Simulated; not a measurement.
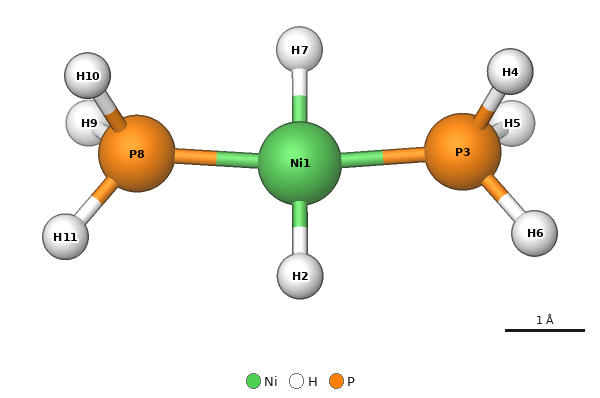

*The structure as given in the input (ball-and-stick view, seen at a tilt; atoms are numbered from 1 in the order of the input). Sticks mark near contacts.*

Bond lengths as drawn: H–Ni 1.51 to 1.53 Å, H–P 1.44 Å and Ni–P 2.09 Å.

**Run report: NiP$_{2}$H$_{8}$, single-point calculation**

The run: single-point calculation of NiP$_{2}$H$_{8}$ (trans-NiH2(PH3)2). Method and program: RKS LC-wPBE with omega 0.15 1/bohr/def2-TZVP.

The geometry comes from this level: PBE-D4/def2-SVP.

### The input
```yaml
crystal:
  periodic: [false, false, false]
  atoms:
    - {symbol: Ni, position_ang: [0.169966, 0.000378, -0.000946]}
    - {symbol: H, position_ang: [1.678880, 0.003530, 0.005195]}
    - {symbol: P, position_ang: [0.021043, 2.085713, 0.020086]}
    - {symbol: H, position_ang: [-0.728955, 2.696974, 1.080559]}
    - {symbol: H, position_ang: [-0.685277, 2.716030, -1.059201]}
    - {symbol: H, position_ang: [1.124596, 3.005745, 0.050785]}
    - {symbol: H, position_ang: [-1.356234, -0.002992, -0.007934]}
    - {symbol: P, position_ang: [0.029940, -2.085566, -0.019365]}
    - {symbol: H, position_ang: [-0.703448, -2.702684, -1.088083]}
    - {symbol: H, position_ang: [-0.688109, -2.716015, 1.052048]}
    - {symbol: H, position_ang: [1.137577, -3.001102, -0.033143]}
basis:
  gaussian: {orbitals: def2-TZVP, initial_orbitals: start.molden}
hamiltonian: {xc: {name: LC-wPBE, parameters: {omega: 0.15}}}
scf: {omitted_lower_state_checks: [starts]}
output: {orbitals: {seedname: orbitals}}
```

Machine: 2 threads of Intel Xeon, 108 GiB of memory available, shared host.

Command:
```bash
dft run in.yaml --threads 2 --pin off --events-out ev --progress --plain --max-ram 4352MiB
```

### The program's output
```
Error: YAML parse error: error: line 17 column 19: hamiltonian.xc: the parameter omega has a unit: it is given as 0.15/bohr or 0.15/angstrom
  --> <input>:17:19
   |
15 | basis:
16 |   gaussian: {orbitals: def2-TZVP, initial_orbitals: start.molden}
17 | hamiltonian: {xc: {name: LC-wPBE, parameters: {omega: 0.15}}}
   |                   ^ hamiltonian.xc: the parameter omega has a unit: it is given as 0.15/bohr or 0.15/angstrom
18 | scf: {omitted_lower_state_checks: [starts]}
19 | output: {orbitals: {seedname: orbitals}}
   |
```

### What the run reported

| quantity | value |
| --- | --- |
| outcome | refused by the program |

### What went wrong

The program refused the input: “YAML parse error: error: line 17 column 19: hamiltonian.xc: the parameter omega has a unit: it is given as 0.15/bohr or 0.15/angstrom --> <input>:17:19 | 15 | basis: 16 | gaussian: {orbitals: def2-TZVP, initial_orbitals: start.molden} 17 | hamiltonian: {xc: {name: LC-wPBE, parameters: {omega: 0.15}}} | ^ …”

Time and hardware: the run behind this (11 atoms in its input) lasted 0.05 s of wall time on 2 threads of Intel Xeon 6975P-C. The machine was shared, and the program was a development build.
